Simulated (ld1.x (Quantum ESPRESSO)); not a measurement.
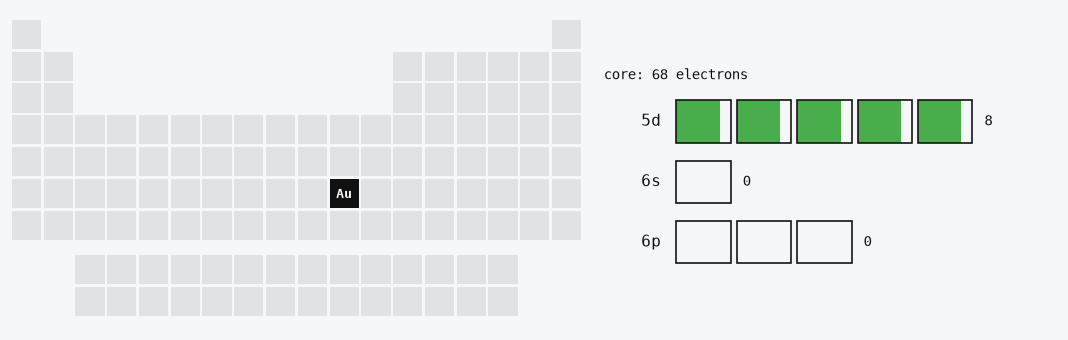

*Left, the place of gold in the periodic table; right, the valence shells of the reference configuration: a box for each of the 2l + 1 orbitals, shaded by the share of the shell that is filled, with the electron count at the right.*

# Pseudopotential generation for Au

System: gold (Au, Z = 79), core [Xe] 4f14, reference valence 5d8 6s0 6p0 (an ion of charge +3), valence charge 11.
Method: ultrasoft potential, PBEsol, fully relativistic, made with ld1.x (Quantum ESPRESSO) 7.5.

**Input**
```
 &input
   title='Au', zed=79., rel=2, dft='PBESOL', iswitch=3,
   config='[Xe] 4f14 5d8 6s0 6p0', rel_dist='average',
   nld=5, rlderiv=3.10, eminld=-5.0, emaxld=5.0, deld=0.02
 /
 &inputp
   pseudotype=3, tm=.true., lloc=-1, rcloc=2.15,
   nlcc=.true.,
   which_augfun='PSQ', rmatch_augfun_nc=.true.,
   file_pseudopw='Au.UPF', file_wfcaegen='ae.wfc', file_wfcncgen='nc.wfc', file_beta='beta', file_chi='chi', file_wfcusgen='us.wfc'
 /
6
6S  1  0   0.00   0.00  1.90  2.40  0.0
6S  1  0   0.00  -0.35  1.90  2.40  0.0
6P  2  1   0.00   0.00  2.45  2.85  0.0
6P  2  1   0.00   0.35  2.45  2.85  0.0
5D  3  2   8.00   0.00  1.55  2.10  0.0
5D  3  2   0.00   2.40  1.55  2.10  0.0
 &test
   configts(1)='5d8 6s0 6p0'
 /
```

Hardware: 1 CPU thread, shared host.

Run as:
```bash
ld1.x < Au.in > Au.out
```

**The program's output**
```
     Program LD1 v.7.5
     --------------------------- All-electron run ----------------------------

     Au
     dirac relativistic calculation

     atomic number is 79.00
     dft =PBESOL   lsd =0 sic =0 latt =0  beta=0.20 tr2=1.0E-14
     Exchange-correlation= PBESOL
                           (   1   4  10   8   0   0   0)
     mesh =1279 r(mesh) = 100.03820 a.u. xmin = -7.00 dx = 0.01250
     1 Ry =  13.60569312 eV, c = 137.03599908

     n l j   nl                  e(Ry)          e(Ha)          e(eV)
     Spin orbit split results
     1 0 0.5 1S 1( 2.00)     -5928.7608     -2964.3804    -80664.9003
     2 0 0.5 2S 1( 2.00)     -1047.4557      -523.7279    -14251.3612
     2 1 0.5 2P 1( 2.00)     -1004.4960      -502.2480    -13666.8644
     2 1 1.5 2P 1( 4.00)      -869.6331      -434.8166    -11831.9611
     3 0 0.5 3S 1( 2.00)      -249.2402      -124.6201     -3391.0853
     3 1 0.5 3P 1( 2.00)      -229.9472      -114.9736     -3128.5911
     3 1 1.5 3P 1( 4.00)      -200.1893      -100.0947     -2723.7142
     4 0 0.5 4S 1( 2.00)       -56.1742       -28.0871      -764.2883
     4 1 0.5 4P 1( 2.00)       -47.9528       -23.9764      -652.4306
     4 1 1.5 4P 1( 4.00)       -40.8092       -20.4046      -555.2376
     3 2 1.5 3D 1( 4.00)      -168.1902       -84.0951     -2288.3438
     3 2 2.5 3D 1( 6.00)      -161.7937       -80.8968     -2201.3149
     5 0 0.5 5S 1( 2.00)       -10.6128        -5.3064      -144.3942
     5 1 0.5 5P 1( 2.00)        -7.9324        -3.9662      -107.9263
     5 1 1.5 5P 1( 4.00)        -6.6955        -3.3478       -91.0970
     4 2 1.5 4D 1( 4.00)       -27.3679       -13.6840      -372.3599
     4 2 2.5 4D 1( 6.00)       -26.0377       -13.0189      -354.2612
     4 3 2.5 4F 1( 6.00)        -8.7937        -4.3969      -119.6446
     4 3 3.5 4F 1( 8.00)        -8.5133        -4.2566      -115.8292
     5 2 1.5 5D 1( 3.20)        -3.0688        -1.5344       -41.7533
     5 2 2.5 5D 1( 4.80)        -2.9324        -1.4662       -39.8970
     6 0 0.5 6S 1( 0.00)        -2.4424        -1.2212       -33.2307
     6 1 0.5 6P 1( 0.00)        -1.8442        -0.9221       -25.0910
     6 1 1.5 6P 1( 0.00)        -1.6832        -0.8416       -22.9010
     Averaged results
     1 0     1S 1( 2.00)     -5928.7608     -2964.3804    -80664.9003
     2 0     2S 1( 2.00)     -1047.4557      -523.7279    -14251.3612
     2 1     2P 1( 6.00)      -914.5874      -457.2937    -12443.5955
     3 0     3S 1( 2.00)      -249.2402      -124.6201     -3391.0853
     3 1     3P 1( 6.00)      -210.1086      -105.0543     -2858.6732
     4 0     4S 1( 2.00)       -56.1742       -28.0871      -764.2883
     4 1     4P 1( 6.00)       -43.1904       -21.5952      -587.6353
     3 2     3D 1(10.00)      -164.3523       -82.1761     -2236.1265
     5 0     5S 1( 2.00)       -10.6128        -5.3064      -144.3942
     5 1     5P 1( 6.00)        -7.1078        -3.5539       -96.7067
     4 2     4D 1(10.00)       -26.5698       -13.2849      -361.5007
     4 3     4F 1(14.00)        -8.6335        -4.3167      -117.4644
     5 2     5D 1( 8.00)        -2.9869        -1.4935       -40.6395
     6 0     6S 1( 0.00)        -2.4424        -1.2212       -33.2307
     6 1     6P 1( 0.00)        -1.7368        -0.8684       -23.6310

     final scf error:  7.7E-15 reached in  34 iterations

     Etot =  -38080.884357 Ry,  -19040.442178 Ha, -518116.826412 eV

     Ekin =   43763.869928 Ry,   21881.934964 Ha,  595437.784119 eV
     Encl =  -95747.001291 Ry,  -47873.500645 Ha,-1302704.317011 eV
     Eh   =   14620.229123 Ry,    7310.114562 Ha,  198918.350841 eV
     Exc  =    -717.982118 Ry,    -358.991059 Ha,   -9768.644362 eV

     normalization and overlap integrals

     s(1S/1S) =  1.000000  <r> =   0.0169  <r2> =    0.0004  r(max) =   0.0104
     s(2S/2S) =  1.000000  <r> =   0.0705  <r2> =    0.0059  r(max) =   0.0604
     s(2P/2P) =  1.000000  <r> =   0.0580  <r2> =    0.0042  r(max) =   0.0447
     s(2P/2P) =  1.000000  <r> =   0.0665  <r2> =    0.0054  r(max) =   0.0520
     s(3S/3S) =  1.000000  <r> =   0.1833  <r2> =    0.0386  r(max) =   0.1704
     s(3P/3P) =  1.000000  <r> =   0.1736  <r2> =    0.0352  r(max) =   0.1581
     s(3P/3P) =  1.000000  <r> =   0.1893  <r2> =    0.0416  r(max) =   0.1726
     s(4S/4S) =  1.000000  <r> =   0.4070  <r2> =    0.1872  r(max) =   0.3841
     s(4P/4P) =  1.000000  <r> =   0.4094  <r2> =    0.1910  r(max) =   0.3793
     s(4P/4P) =  1.000000  <r> =   0.4436  <r2> =    0.2237  r(max) =   0.4140
     s(3D/3D) =  1.000000  <r> =   0.1648  <r2> =    0.0319  r(max) =   0.1361
     s(3D/3D) =  1.000000  <r> =   0.1696  <r2> =    0.0337  r(max) =   0.1395
     s(5S/5S) =  1.000000  <r> =   0.9244  <r2> =    0.9585  r(max) =   0.8441
     s(5P/5P) =  1.000000  <r> =   0.9966  <r2> =    1.1211  r(max) =   0.8986
     s(5P/5P) =  1.000000  <r> =   1.0906  <r2> =    1.3429  r(max) =   0.9807
     s(4D/4D) =  1.000000  <r> =   0.4520  <r2> =    0.2363  r(max) =   0.4038
     s(4D/4D) =  1.000000  <r> =   0.4632  <r2> =    0.2480  r(max) =   0.4140
     s(4F/4F) =  1.000000  <r> =   0.4949  <r2> =    0.2968  r(max) =   0.3746
     s(4F/4F) =  1.000000  <r> =   0.5019  <r2> =    0.3053  r(max) =   0.3793
     s(5D/5D) =  1.000000  <r> =   1.4084  <r2> =    2.2937  r(max) =   1.1683
     s(5D/5D) =  1.000000  <r> =   1.4529  <r2> =    2.4412  r(max) =   1.1979
     s(6S/6S) =  1.000000  <r> =   2.2714  <r2> =    5.7617  r(max) =   2.0504
     s(6P/6P) =  1.000000  <r> =   2.6302  <r2> =    7.7439  r(max) =   2.3527
     s(6P/6P) =  1.000000  <r> =   2.8455  <r2> =    9.0473  r(max) =   2.5678

     ------------------------ End of All-electron run ------------------------

     --------------------- Generating US pseudopotential ---------------------

      Generating local potential from pseudized AE potential:
      Matching radius rcloc =   2.1500

      Local pseudo, rcloc= 2.129 Estimated cut-off energy=     5.11 Ry

      Computing core charge for nlcc:

       r > 1.04 : true rho core
       r < 1.04 : rho core = a sin(br)/r    a=  19.99  b=   2.40

      Integrated core pseudo-charge :  13.03

     Fully relativistic calculation: |psi|^2

     Wfc 6S LC norm =  0.99989224 SC norm =  0.00010671 missing  0.00000105

     Wfc 6P LC norm =  0.99991929 SC norm =  0.00008023 missing  0.00000048

     Wfc 6P LC norm =  0.99992938 SC norm =  0.00006724 missing  0.00000338

     Wfc 5D LC norm =  0.99974197 SC norm =  0.00025800 missing  0.00000002

     Wfc 5D LC norm =  0.99975722 SC norm =  0.00024260 missing  0.00000018
      Wfc-us  6S rcutus= 2.412  Estimated cut-off energy=     8.27 Ry
      Wfc-us  6S rcutus= 2.412  Estimated cut-off energy=    13.23 Ry
      Wfc-us  6P rcutus= 2.874  Estimated cut-off energy=     9.59 Ry
      Wfc-us  6P rcutus= 2.874  Estimated cut-off energy=     9.38 Ry
      Wfc-us  6P rcutus= 2.874  Estimated cut-off energy=    17.31 Ry
      Wfc-us  6P rcutus= 2.874  Estimated cut-off energy=    15.53 Ry
      Wfc-us  5D rcutus= 2.076  Estimated cut-off energy=    27.81 Ry
      Wfc-us  5D rcutus= 2.076  Estimated cut-off energy=    27.69 Ry
      Wfc-us  5D rcutus= 2.076  Estimated cut-off energy=    25.50 Ry
      Wfc-us  5D rcutus= 2.076  Estimated cut-off energy=    25.15 Ry

     Q pseudized with Bessel functions
     Expected ecutrho=     168.4843 due to l1=  2   l2=  2

 %%%%%%%%%%%%%%%%%%%%%%%%%%%%%%%%%%%%%%%%%%%%%%%%%%%%%%%%%%%%%%%%%%%%%%%%%%%%%%
     Error in routine chargeps (1):
     negative rho
 %%%%%%%%%%%%%%%%%%%%%%%%%%%%%%%%%%%%%%%%%%%%%%%%%%%%%%%%%%%%%%%%%%%%%%%%%%%%%%

     stopping ...
```

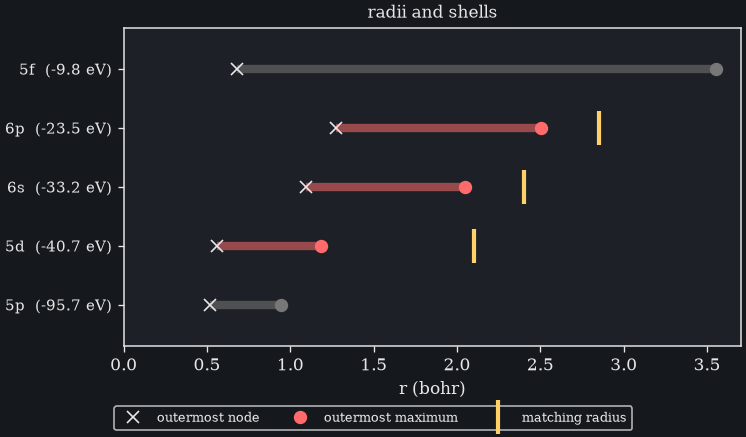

*Outer shells of the all-electron reference atom: each bar runs from the outermost node (or the nucleus) to the outermost maximum of u(r); the tick is the radius chosen for the pseudo-wave. Shells without a tick have no pseudo-wave of their own. Levels, nodes and maxima are from ld1.x, scalar-relativistic.*

- Radii against the shells: 5d: 2.10 bohr, outside the maximum; 6s: 2.40 bohr, outside the maximum; 6p: 2.85 bohr, outside the maximum.

**What the run reported**

| quantity | value |
| --- | --- |
| outcome | ended with an error |

**Diagnosis**

The generator stopped with the message “chargeps: negative rho”. In words: the spherical valence density built from the smooth waves and the augmentation charge turned negative at some radius.

The run behind this lasted 0.18 s of wall time on one thread (processor not recorded).
